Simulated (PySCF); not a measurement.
## Electronic structure of C$_{5}$H$_{14}$BNSi in real space

```csv
atom,x (Å),y (Å),z (Å)
B,-0.5719,-2.2984,-1.0782
N,-0.1688,-0.8323,-0.3949
C,-1.1893,0.1611,-0.7525
C,-1.0435,1.4519,-0.0085
C,-1.9442,1.9211,0.8347
Si,1.5341,-0.3914,-0.7390
C,2.2357,0.5023,0.7692
C,1.6435,0.6866,1.9406
H,-0.4749,-2.1529,-2.2567
H,-1.6886,-2.5262,-0.7233
H,0.2113,-3.0833,-0.6384
H,-0.2795,-1.0473,0.5906
H,-1.1071,0.3348,-1.8288
H,-2.1724,-0.2759,-0.5619
H,-0.1248,1.9957,-0.1904
H,-1.8094,2.8534,1.3560
H,-2.8651,1.3953,1.0292
H,1.4793,0.5000,-1.9032
H,2.3153,-1.5934,-0.9971
H,3.2449,0.8772,0.6503
H,2.1275,1.1930,2.7616
H,0.6379,0.3481,2.1399
```

Geometry: GFN2-xTB.

Computed with PySCF 2.14.0, PBE0/pcSseg-1, SCF density, gas phase, non-relativistic.

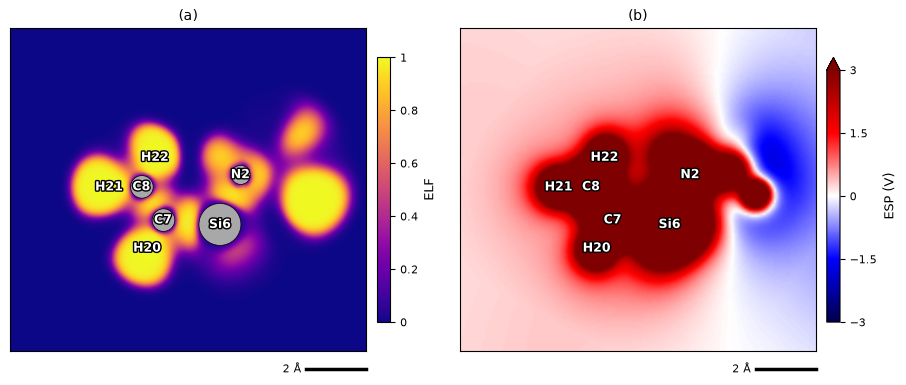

Figure 1. (a) ELF; (b) molecular electrostatic potential on the plane of atoms N2, Si6 and C7. Grey discs cover the atomic cores in the ELF map.

What does the map show?

Answer. The section cuts through N, Si, C and H sites. C–C (1.33 Å): the ELF peaks at about 0.90 between the atoms (a multiple bond). Si–N (1.79 Å): the ELF peaks at about 0.95 between the atoms (a shared but strongly polarised pair). C–Si (1.89 Å): the ELF peaks at about 0.95 between the atoms: a covalent bond. In this plane, outside the dense part of the molecule, the potential is most negative (−1.7 V) near H9, which lies off the plane.

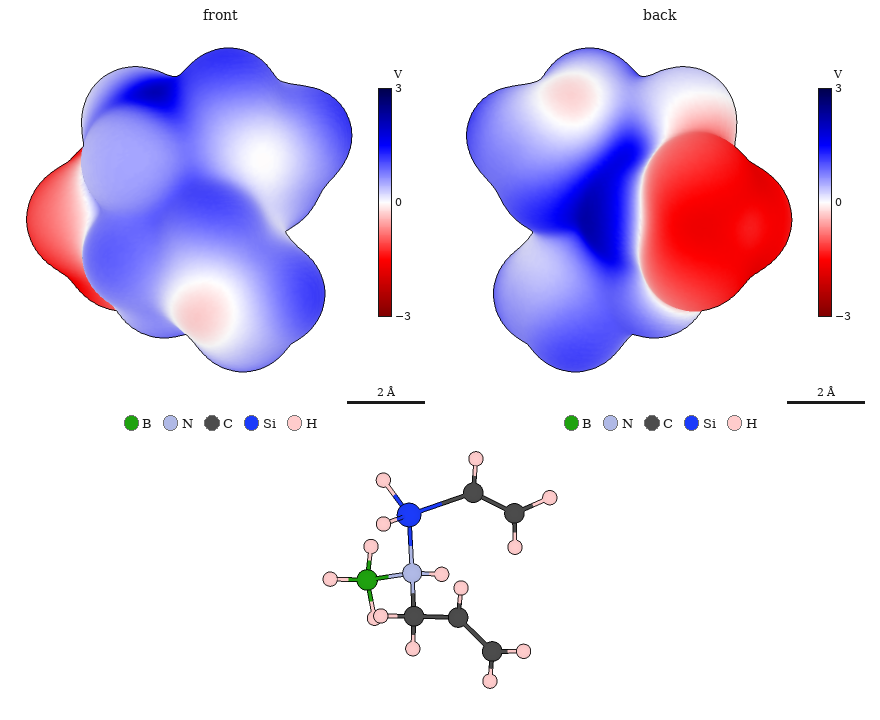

Figure 2. The electrostatic potential painted on the density surface at 0.002 e/bohr³, seen from the front and from behind; the colour scale runs from red (negative) to blue (positive). The bare structure is drawn below in the same view.

Which sites attract a positive test charge, and which a negative one?

Answer. A positive charge is drawn to the negative regions and a negative charge to the positive ones. The most negative region (about −1.7 V, or −39 kcal/mol for a unit charge) lies over H9, the most positive (about +2.1 V, or +48 kcal/mol for a unit charge) over Si6 and H12.

How polar is the molecule by this calculation?

Answer. Its dipole moment is 5.60 D.

The PBE0/pcSseg-1 NMR shielding run behind this (22 atoms in its input) took 2.7 min (wall time) on one thread of Intel Xeon at 2.5 GHz, with a peak memory of 0.95 GiB. The host was shared with other jobs.
